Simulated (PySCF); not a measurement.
PO$_{2}$ (charge +1): geometry relaxation (part 1 of 2)

The run: geometry relaxation of PO$_{2}$ (phosphorus dioxide), charge +1. Method and program: HF/3-21G, RHF (PySCF 2.14.0).

The atoms were displaced at random from an optimised geometry. The geometry is that of the parent species in another charge or spin state.

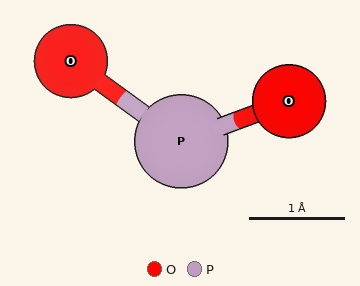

**Figure 1.** The structure as given in the input (ball-and-stick view, seen at a tilt). Bond lengths as drawn: O–P 1.44 to 1.47 Å.

Input file (job.py):
```python
from pyscf import gto, scf, symm
from pyscf.hessian import thermo
from pyscf.geomopt.geometric_solver import kernel as optimise

system = gto.M(
    atom='''
O        0.320599       1.227750       0.320010
P       -0.390739       0.063601      -0.216100
O        0.072888      -1.295375      -0.096243
''',
    charge=1,
    verbose=3,
    basis='3-21g',
    max_memory=1860,
)

myscf = scf.RHF(system)
myscf.conv_tol = 1e-10
myscf = myscf.newton()
converged, mol_eq = optimise(myscf, maxsteps=80)
print('converged:', converged)
print(mol_eq.tostring())

myscf.reset(mol_eq)
system = mol_eq
myscf.kernel()
e_tot = myscf.e_tot
print('E(%s) = %.9f' % ('HF', e_tot))
hess = myscf.Hessian().kernel()
modes = thermo.harmonic_analysis(system, hess)
thermo.dump_normal_mode(system, modes)
symm.geom.TOLERANCE = 1e-3  # for the symmetry number
th = thermo.thermo(myscf, modes['freq_au'], 298.15, 101325)
thermo.dump_thermo(system, th)
```

Run on 1 thread of Arm Neoverse V1, 24 GiB of memory available, shared host.

Launched with:
```bash
OMP_NUM_THREADS=1 python job.py
```

Output:
```
#|     Arguments passed to driver run_optimizer():      |#
customengine              <pyscf.geomopt.geometric_solver.PySCFEngine object>
maxiter                   80
----------------------------------------------------------
Custom engine selected.
Bonds will be generated from interatomic distances less than 1.20 times sum of covalent radii
9 internal coordinates being used (instead of 9 Cartesians)
Internal coordinate system (atoms numbered from 1):
Distance 1-2
Distance 2-3
Angle 1-2-3
Translation-X 1-3
Translation-Y 1-3
Translation-Z 1-3
Rotation-A 1-3
Rotation-B 1-3
Rotation-C 1-3
<class 'geometric.internal.Distance'> : 2
<class 'geometric.internal.Angle'> : 1
<class 'geometric.internal.TranslationX'> : 1
<class 'geometric.internal.TranslationY'> : 1
<class 'geometric.internal.TranslationZ'> : 1
<class 'geometric.internal.RotationA'> : 1
<class 'geometric.internal.RotationB'> : 1
<class 'geometric.internal.RotationC'> : 1
> ===== Optimization Info: ====
> Job type: Energy minimization
> Maximum number of optimization cycles: 80
> Initial / maximum trust radius (Angstrom): 0.100 / 0.300
> Convergence Criteria:
> Will converge when all 5 criteria are reached:
>  |Delta-E| < 1.00e-06
>  RMS-Grad  < 3.00e-04
>  Max-Grad  < 4.50e-04
>  RMS-Disp  < 1.20e-03
>  Max-Disp  < 1.80e-03
> === End Optimization Info ===

Geometry optimization cycle 1
Cartesian coordinates (Angstrom)
 Atom        New coordinates             dX        dY        dZ
   O   0.320599   1.227750   0.320010    0.000000  0.000000  0.000000
   P  -0.390739   0.063601  -0.216100    0.000000  0.000000  0.000000
   O   0.072888  -1.295375  -0.096243    0.000000  0.000000  0.000000

WARN: Mole.unit (angstrom) is changed to Bohr

converged SCF energy = -487.346956444707
--------------- SecondOrderRHF_Scanner gradients ---------------
         x                y                z
0 O    -0.0214906012    -0.0952480821    -0.0227090872
1 P     0.0331538114    -0.0311149752     0.0157323767
2 O    -0.0116632102     0.1263630573     0.0069767105
----------------------------------------------
cycle 1: E = -487.346956445  dE = -487.347  norm(grad) = 0.168869
Step    0 : Gradient = 9.750e-02/1.271e-01 (rms/max) Energy = -487.3469564447
Hessian Eigenvalues: 5.00000e-02 5.00000e-02 5.00000e-02 ... 2.50000e-01 8.92045e-01 1.00130e+00

Geometry optimization cycle 2
Cartesian coordinates (Angstrom)
 Atom        New coordinates             dX        dY        dZ
   O   0.298155   1.336557   0.318871   -0.022444  0.108807 -0.001139
   P  -0.326150   0.054560  -0.179860    0.064589 -0.009041  0.036240
   O   0.030744  -1.395141  -0.131344   -0.042144 -0.099766 -0.035101
converged SCF energy = -487.371287334006
--------------- SecondOrderRHF_Scanner gradients ---------------
         x                y                z
0 O     0.0054555892    -0.0189847996     0.0010858890
1 P    -0.0116783916    -0.0085443918    -0.0076560116
2 O     0.0062228024     0.0275291915     0.0065701226
----------------------------------------------
cycle 2: E = -487.371287334  dE = -0.0243309  norm(grad) = 0.0387184
Step    1 : Displace = 1.014e-01/1.138e-01 (rms/max) Trust = 1.000e-01 (=) Grad = 2.235e-02/2.898e-02 (rms/max) E (change) = -487.3712873340 (-2.433e-02) Quality = 0.948
Hessian Eigenvalues: 5.00000e-02 5.00000e-02 5.00000e-02 ... 2.57801e-01 9.17250e-01 9.70926e-01

Geometry optimization cycle 3
Cartesian coordinates (Angstrom)
 Atom        New coordinates             dX        dY        dZ
   O   0.271172   1.390679   0.309189   -0.026982  0.054122 -0.009682
   P  -0.263011   0.045230  -0.144487    0.063140 -0.009330  0.035374
   O  -0.005413  -1.439933  -0.157035   -0.036157 -0.044792 -0.025691
converged SCF energy = -487.376549791328
--------------- SecondOrderRHF_Scanner gradients ---------------
         x                y                z
0 O     0.0075799008     0.0007800147     0.0044525532
1 P    -0.0137300947    -0.0032944654    -0.0082692354
2 O     0.0061501939     0.0025144507     0.0038166821
----------------------------------------------
cycle 3: E = -487.376549791  dE = -0.00526246  norm(grad) = 0.0201085
Step    2 : Displace = 6.595e-02/7.297e-02 (rms/max) Trust = 1.414e-01 (+) Grad = 1.161e-02/1.636e-02 (rms/max) E (change) = -487.3765497913 (-5.262e-03) Quality = 1.426
Hessian Eigenvalues: 5.00000e-02 5.00000e-02 5.00000e-02 ... 1.24376e-01 9.31986e-01 1.07022e+00

Geometry optimization cycle 4
Cartesian coordinates (Angstrom)
 Atom        New coordinates             dX        dY        dZ
   O   0.237483   1.428699   0.293896   -0.033689  0.038020 -0.015293
   P  -0.189826   0.034372  -0.103490    0.073185 -0.010858  0.040997
   O  -0.044909  -1.467095  -0.182739   -0.039496 -0.027162 -0.025704
converged SCF energy = -487.379196200762
--------------- SecondOrderRHF_Scanner gradients ---------------
         x                y                z
0 O     0.0047022943     0.0050841265     0.0032608673
1 P    -0.0081988073     0.0008908088    -0.0046280874
2 O     0.0034965130    -0.0059749353     0.0013672201
----------------------------------------------
cycle 4: E = -487.379196201  dE = -0.00264641  norm(grad) = 0.0140649
Step    3 : Displace = 6.564e-02/8.459e-02 (rms/max) Trust = 2.000e-01 (+) Grad = 8.120e-03/9.457e-03 (rms/max) E (change) = -487.3791962008 (-2.646e-03) Quality = 1.402
Hessian Eigenvalues: 5.00000e-02 5.00000e-02 5.00000e-02 ... 6.66218e-02 9.30014e-01 1.09993e+00

Geometry optimization cycle 5
Cartesian coordinates (Angstrom)
 Atom        New coordinates             dX        dY        dZ
   O   0.206161   1.448300   0.277972   -0.031321  0.019601 -0.015925
   P  -0.124545   0.023947  -0.067001    0.065281 -0.010425  0.036489
   O  -0.078869  -1.476271  -0.203304   -0.033960 -0.009176 -0.020564
converged SCF energy = -487.380306889315
--------------- SecondOrderRHF_Scanner gradients ---------------
         x                y                z
0 O     0.0014311342     0.0003207876     0.0008594799
1 P    -0.0028534043     0.0041034434    -0.0011994915
2 O     0.0014222701    -0.0044242310     0.0003400117
----------------------------------------------
cycle 5: E = -487.380306889  dE = -0.00111069  norm(grad) = 0.0071429
Step    4 : Displace = 5.471e-02/7.551e-02 (rms/max) Trust = 2.828e-01 (+) Grad = 4.124e-03/5.140e-03 (rms/max) E (change) = -487.3803068893 (-1.111e-03) Quality = 1.379
Hessian Eigenvalues: 3.86089e-02 5.00000e-02 5.00000e-02 ... 5.00000e-02 9.43438e-01 1.07812e+00

Geometry optimization cycle 6
Cartesian coordinates (Angstrom)
 Atom        New coordinates             dX        dY        dZ
   O   0.182238   1.458278   0.265267   -0.023923  0.009978 -0.012704
   P  -0.075217   0.014790  -0.039568    0.049328 -0.009158  0.027433
   O  -0.104273  -1.477091  -0.218032   -0.025405 -0.000820 -0.014729
converged SCF energy = -487.380660951497
--------------- SecondOrderRHF_Scanner gradients ---------------
         x                y                z
0 O     0.0000134023    -0.0034209703    -0.0003631101
1 P    -0.0005990071     0.0043296131     0.0001241460
2 O     0.0005856047    -0.0009086428     0.0002389641
----------------------------------------------
cycle 6: E = -487.380660951  dE = -0.000354062  norm(grad) = 0.00567279
Step    5 : Displace = 4.068e-02/5.718e-02 (rms/max) Trust = 3.000e-01 (+) Grad = 3.275e-03/4.373e-03 (rms/max) E (change) = -487.3806609515 (-3.541e-04) Quality = 1.344
Updating Hessian using 5 steps from history
Hessian Eigenvalues: 2.27427e-02 5.00000e-02 5.00000e-02 ... 5.00000e-02 9.35040e-01 1.13865e+00

Geometry optimization cycle 7
Cartesian coordinates (Angstrom)
 Atom        New coordinates             dX        dY        dZ
   O   0.165409   1.464650   0.256260   -0.016829  0.006373 -0.009007
   P  -0.040309   0.007425  -0.020250    0.034908 -0.007365  0.019318
   O  -0.122353  -1.476099  -0.228343   -0.018079  0.000992 -0.010311
converged SCF energy = -487.380774063208
--------------- SecondOrderRHF_Scanner gradients ---------------
         x                y                z
0 O    -0.0002004265    -0.0034602234    -0.0004905863
1 P    -0.0001404684     0.0024128366     0.0001806051
2 O     0.0003408949     0.0010473868     0.0003099811
----------------------------------------------
cycle 7: E = -487.380774063  dE = -0.000113112  norm(grad) = 0.00440879
Step    6 : Displace = 2.878e-02/4.057e-02 (rms/max) Trust = 3.000e-01 (=) Grad = 2.545e-03/3.501e-03 (rms/max) E (change) = -487.3807740632 (-1.131e-04) Quality = 1.388
Hessian Eigenvalues: 1.38031e-02 5.00000e-02 5.00000e-02 ... 5.00000e-02 8.87261e-01 1.14966e+00

Geometry optimization cycle 8
Cartesian coordinates (Angstrom)
 Atom        New coordinates             dX        dY        dZ
   O   0.152570   1.469431   0.249380   -0.012839  0.004781 -0.006880
   P  -0.013595   0.001528  -0.005495    0.026714 -0.005896  0.014755
   O  -0.136228  -1.474983  -0.236218   -0.013875  0.001116 -0.007875
converged SCF energy = -487.380817550555
--------------- SecondOrderRHF_Scanner gradients ---------------
         x                y                z
0 O    -0.0001045566    -0.0017435519    -0.0002492530
1 P    -0.0001069407     0.0003104975    -0.0000279678
2 O     0.0002114973     0.0014330545     0.0002772208
----------------------------------------------
cycle 8: E = -487.380817551  dE = -4.34873e-05  norm(grad) = 0.00232312
Step    7 : Displace = 2.204e-02/3.108e-02 (rms/max) Trust = 3.000e-01 (=) Grad = 1.341e-03/1.764e-03 (rms/max) E (change) = -487.3808175506 (-4.349e-05) Quality = 1.307
Hessian Eigenvalues: 1.05740e-02 5.00000e-02 5.00000e-02 ... 5.00000e-02 8.39097e-01 1.06593e+00

Geometry optimization cycle 9
Cartesian coordinates (Angstrom)
 Atom        New coordinates             dX        dY        dZ
   O   0.146654   1.471786   0.246226   -0.005916  0.002355 -0.003154
   P  -0.001270  -0.001116   0.001321    0.012325 -0.002644  0.006816
   O  -0.142636  -1.474694  -0.239879   -0.006409  0.000289 -0.003662
converged SCF energy = -487.380825952042
--------------- SecondOrderRHF_Scanner gradients ---------------
         x                y                z
0 O    -0.0000214518    -0.0003472361    -0.0000500022
1 P    -0.0000689570    -0.0004537539    -0.0000889242
2 O     0.0000904088     0.0008009900     0.0001389264
```

Cost: the PySCF run behind this (3 atoms in its input) took 3.6 s of wall time on one thread of Arm Neoverse V1. The machine was shared, so the time is rough.
